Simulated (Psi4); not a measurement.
**Single-point calculation, with input and output: CH₃F₂OSb**

System: CH₃F₂OSb, SMILES C[O][Sb]([F])[F].
Method: MP2/def2-SVP, RHF, core potentials def2 (Psi4 1.11).

The geometry comes from this level: PBE0-D4/def2-TZVP.

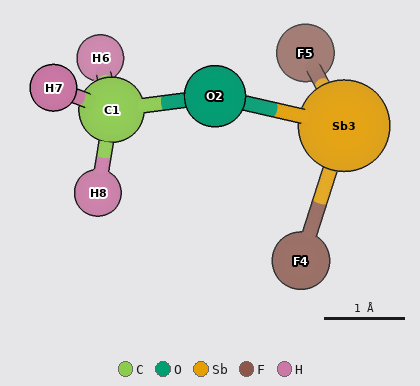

**Figure 1.** The structure as given in the input (ball-and-stick view, seen at a tilt; atoms are numbered from 1 in the order of the input). Sticks mark near contacts. Bond lengths as drawn: C–H 1.09 Å, C–O 1.42 Å, F–Sb 1.90 Å and O–Sb 1.92 Å.

Input (calc.inp):
```
memory 1600 mb

molecule {
  C     -0.360600    -0.642300     0.798100
  O      0.855500    -0.673600     0.064500
  Sb     1.269400     0.579200    -1.324000
  F     -0.405700     0.476800    -2.221700
  F      0.757200     2.144500    -0.370200
  H     -0.469500     0.298100     1.344800
  H     -0.330200    -1.467000     1.512200
  H     -1.224100    -0.772700     0.140400
  units angstrom
  symmetry c1
}

set globals {
  basis           def2-SVP
  scf_type        df
  num_frozen_docc 8
  level_shift     0.5
}

result = energy("mp2")
```

Hardware: 1 thread of Intel Xeon (Granite Rapids), 16 GiB of memory available, shared host.

Launched with:
```bash
psi4 -n 1 calc.inp calc.out
```

What the program printed:
```
Psi4 1.11 release

   => Loading Basis Set <=

    Name: DEF2-SVP
    Role: ORBITAL
    Keyword: BASIS

    !!!  WARNING: ECP capability is in beta. Please check occupations closely.  !!!

         ---------------------------------------------------------
                                   SCF
                              RHF Reference
                        1 Threads,   1525 MiB Core
         ---------------------------------------------------------

  ==> Geometry <==

    Molecular point group: c1
    Full point group: C1

    Geometry (in Angstrom), charge = 0, multiplicity = 1:

       Center              X                  Y                   Z               Mass
    ------------   -----------------  -----------------  -----------------  -----------------
         C           -1.242397206863    -1.165625366825     1.828480705537    12.000000000000
         O           -0.026297206863    -1.196925366825     1.094880705537    15.994914619570
         SB           0.387602793137     0.055874633175    -0.293619294463   120.903812000000
         F           -1.287497206863    -0.046525366825    -1.191319294463    18.998403162730
         F           -0.124597206863     1.621174633175     0.660180705537    18.998403162730
         H           -1.351297206863    -0.225225366825     2.375180705537     1.007825032230
         H           -1.211997206863    -1.990325366825     2.542580705537     1.007825032230
         H           -2.105897206863    -1.296025366825     1.170780705537     1.007825032230

  Running in c1 symmetry.

  Rotational constants: A =      0.12575  B =      0.07779  C =      0.07346 [cm^-1]
  Rotational constants: A =   3769.93315  B =   2332.16114  C =   2202.13850 [MHz]
  Nuclear repulsion =  303.563502509863497

  Charge       = 0
  Multiplicity = 1
  Electrons    = 58
  Nalpha       = 29
  Nbeta        = 29

  ==> Algorithm <==

  SCF Algorithm Type is DF.
  DIIS enabled.
  MOM disabled.
  Fractional occupation disabled.
  Guess Type is SAD.
  Energy threshold   = 1.00e-08
  Density threshold  = 1.00e-08
  Integral threshold = 1.00e-12

  ==> Primary Basis <==

  Basis Set: DEF2-SVP
    Blend: DEF2-SVP
    Number of shells: 43
    Number of basis functions: 97
    Number of Cartesian functions: 103
    Spherical Harmonics?: true
    Max angular momentum: 2

  Core potential: DEF2-SVP
    Number of shells: 4
    Number of ECP primitives: 18
    Number of ECP core electrons: 28
    Max angular momentum: 3

   => Loading Basis Set <=

    Name: (DEF2-SVP AUX)
    Role: JKFIT
    Keyword: DF_BASIS_SCF

  ==> Integral Setup <==

  DFHelper Memory: AOs need 0.044 GiB; user supplied 1.118 GiB.
  SCF_SUBTYPE=INCORE selected. In-core MEM_DF algorithm will be used.
  Using in-core AOs.

  ==> MemDFJK: Density-Fitted J/K Matrices <==

    J tasked:                   Yes
    K tasked:                   Yes
    wK tasked:                   No
    Memory [MiB]:              1144
    Algorithm:                 Core
    Schwarz Cutoff:           1E-12
    Mask sparsity (%):       2.6358
    Fitting Condition:        1E-10

   => Auxiliary Basis Set <=

  Basis Set: (DEF2-SVP AUX)
    Blend: DEF2-UNIVERSAL-JKFIT
    Number of shells: 164
    Number of basis functions: 578
    Number of Cartesian functions: 737
    Spherical Harmonics?: true
    Max angular momentum: 5

  Minimum eigenvalue in the overlap matrix is 1.1465292301E-02.
  Reciprocal condition number of the overlap matrix is 2.2631789346E-03.
    Using symmetric orthogonalization.

  ==> Pre-Iterations <==

  SCF Guess: Superposition of Atomic Densities via on-the-fly atomic UHF (no occupation information).

   -------------------------
    Irrep   Nso     Nmo
   -------------------------
     A         97      97
   -------------------------
    Total      97      97
   -------------------------

  ==> Iterations <==

                           Total Energy        Delta E     RMS |[F,P]|

   @DF-RHF iter SAD:  -549.14257148261720   -5.49143e+02   0.00000e+00
   @DF-RHF iter   1:  -552.23499473158199   -3.09242e+00   6.45338e-03 DIIS/ADIIS
   @DF-RHF iter   2:  -552.33965337015798   -1.04659e-01   4.42491e-03 DIIS/ADIIS
   @DF-RHF iter   3:  -552.40099949512114   -6.13461e-02   4.28346e-04 DIIS/ADIIS
   @DF-RHF iter   4:  -552.40254050156693   -1.54101e-03   1.50211e-04 DIIS/ADIIS
   @DF-RHF iter   5:  -552.40272739363161   -1.86892e-04   6.40537e-05 DIIS
   @DF-RHF iter   6:  -552.40275647351427   -2.90799e-05   1.92057e-05 DIIS
   @DF-RHF iter   7:  -552.40276148139287   -5.00788e-06   4.52013e-06 DIIS
   @DF-RHF iter   8:  -552.40276175975850   -2.78366e-07   1.23407e-06 DIIS
   @DF-RHF iter   9:  -552.40276177753253   -1.77740e-08   3.42657e-07 DIIS
   @DF-RHF iter  10:  -552.40276177890917   -1.37663e-09   1.10678e-07 DIIS
   @DF-RHF iter  11:  -552.40276177906230   -1.53136e-10   4.57885e-08 DIIS
   @DF-RHF iter  12:  -552.40276177908015   -1.78488e-11   1.40657e-08 DIIS
   @DF-RHF iter  13:  -552.40276177908106   -9.09495e-13   3.12884e-09 DIIS
  Energy and wave function converged.

  ==> Post-Iterations <==

    Orbital Energies [Eh]
    ---------------------

    Doubly Occupied:

       1A    -26.256600     2A    -26.256530     3A    -20.566412
       4A    -11.287869     5A     -6.615668     6A     -4.687182
       7A     -4.686401     8A     -4.679930     9A     -1.734546
      10A     -1.727491    11A     -1.715090    12A     -1.713481
      13A     -1.708695    14A     -1.521468    15A     -1.493141
      16A     -1.328140    17A     -0.922903    18A     -0.778195
      19A     -0.665880    20A     -0.659920    21A     -0.648812
      22A     -0.635791    23A     -0.622204    24A     -0.611572
      25A     -0.610303    26A     -0.604627    27A     -0.489508
      28A     -0.467838    29A     -0.437901

    Virtual:

      30A      0.077837    31A      0.088056    32A      0.172164
      33A      0.207333    34A      0.263618    35A      0.279660
      36A      0.312026    37A      0.372615    38A      0.440036
      39A      0.441620    40A      0.456968    41A      0.541409
      42A      0.554741    43A      0.572529    44A      0.642422
      45A      0.693363    46A      0.756934    47A      0.793602
      48A      0.840097    49A      0.863755    50A      0.897694
      51A      0.899530    52A      1.038922    53A      1.263552
      54A      1.283358    55A      1.417228    56A      1.505330
      57A      1.512942    58A      1.519945    59A      1.580243
      60A      1.583704    61A      1.615727    62A      1.634692
      63A      1.748430    64A      1.794316    65A      1.802303
      66A      1.946308    67A      2.002776    68A      2.027558
      69A      2.092370    70A      2.100570    71A      2.179894
      72A      2.195463    73A      2.505803    74A      2.643140
      75A      2.664668    76A      2.998708    77A      3.009773
      78A      3.030169    79A      3.188938    80A      3.266770
      81A      3.376182    82A      3.385117    83A      3.447174
      84A      3.472621    85A      3.479481    86A      3.479627
      87A      3.492670    88A      3.509996    89A      3.537249
      90A      3.555817    91A      3.643242    92A      3.652629
      93A      3.721732    94A     19.034176    95A     19.325278
      96A     19.536632    97A     55.064228

    Final Occupation by Irrep:
              A
    DOCC [    29 ]
    NA   [    29 ]
    NB   [    29 ]

  @DF-RHF Final Energy:  -552.40276177908106

   => Energetics <=

    Nuclear Repulsion Energy =            303.5635025098634969
    One-Electron Energy =               -1459.6643293070683285
    Two-Electron Energy =                 603.6980650181236570
    Total Energy =                       -552.4027617790810609

Computation Completed

Properties will be evaluated at   0.000000,   0.000000,   0.000000 [a0]

Properties computed using the SCF density matrix

 Multipole Moments:

 ------------------------------------------------------------------------------------
     Multipole            Electronic (a.u.)      Nuclear  (a.u.)        Total (a.u.)
 ------------------------------------------------------------------------------------

 L = 1.  Multiply by 2.5417464519 to convert [e a0] to [Debye]
 Dipole X            :         31.2622420          -30.4773858            0.7848562
 Dipole Y            :          8.3002892           -8.7376614           -0.4373722
 Dipole Z            :        -27.0951168           26.9947016           -0.1004152
 Magnitude           :                                                    0.9040890

 ------------------------------------------------------------------------------------

	total time  =          2 seconds =       0.03 minutes

  //>>>>>>>>>>>>>>>>>>>>>>>>>>>>>>>>>>>//
  //               DFMP2               //
  //<<<<<<<<<<<<<<<<<<<<<<<<<<<<<<<<<<<//

   => Loading Basis Set <=

    Name: (DEF2-SVP AUX)
    Role: RIFIT
    Keyword: DF_BASIS_MP2

	 --------------------------------------------------------
	                          DF-MP2
	      2nd-Order Density-Fitted Moller-Plesset Theory
	              RMP2 Wavefunction,   1 Threads

	 --------------------------------------------------------

   => Auxiliary Basis Set <=

  Basis Set: (DEF2-SVP AUX)
    Blend: DEF2-SVP-RI
    Number of shells: 112
    Number of basis functions: 348
    Number of Cartesian functions: 410
    Spherical Harmonics?: true
    Max angular momentum: 4

	 --------------------------------------------------------
	                 NBF =    97, NAUX =   348
	 --------------------------------------------------------
	   CLASS    FOCC     OCC    AOCC    AVIR     VIR    FVIR
	   PAIRS       8      29      21      68      68       0
	 --------------------------------------------------------

	-----------------------------------------------------------
	 ==================> DF-MP2 Energies <====================
	-----------------------------------------------------------
	 Reference Energy          =    -552.4027617790810609 [Eh]
	 Singles Energy            =      -0.0000000000000000 [Eh]
	 Same-Spin Energy          =      -0.2164476323638139 [Eh]
	 Opposite-Spin Energy      =      -0.5989106431916319 [Eh]
	 Correlation Energy        =      -0.8153582755554458 [Eh]
	 Total Energy              =    -553.2181200546365289 [Eh]
	-----------------------------------------------------------
	 ================> DF-SCS-MP2 Energies <==================
	-----------------------------------------------------------
	 SCS Same-Spin Scale       =       0.3333333333333333 [-]
	 SCS Opposite-Spin Scale   =       1.2000000000000000 [-]
	 SCS Same-Spin Energy      =      -0.0721492107879380 [Eh]
	 SCS Opposite-Spin Energy  =      -0.7186927718299583 [Eh]
	 SCS Correlation Energy    =      -0.7908419826178963 [Eh]
	 SCS Total Energy          =    -553.1936037616989097 [Eh]
	-----------------------------------------------------------

	total time  =          0 seconds =       0.00 minutes

    Psi4 run time: 0:00:01.71
```

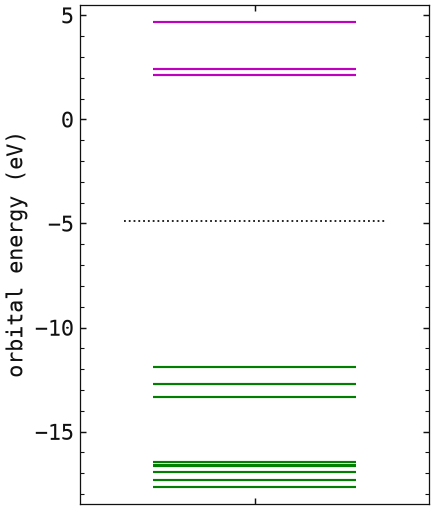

**Figure 2.** Orbital energies near the frontier (SCF reference); the dotted line parts filled from empty levels, and levels within 0.02 eV of each other stand side by side. Highest filled −11.92 eV, lowest empty 2.12 eV, 14.04 eV apart.

Summary:

```tsv
quantity	value
outcome	converged
total energy	−553.218120 hartree
SCF energy	−552.402762 hartree
MP2 energy	−553.218120 hartree
correlation energy	−0.815358 hartree
basis functions	97
HOMO of the SCF reference	−11.92 eV
LUMO of the SCF reference	2.12 eV
wall time	2.7 s
peak memory	0.23 GiB
```
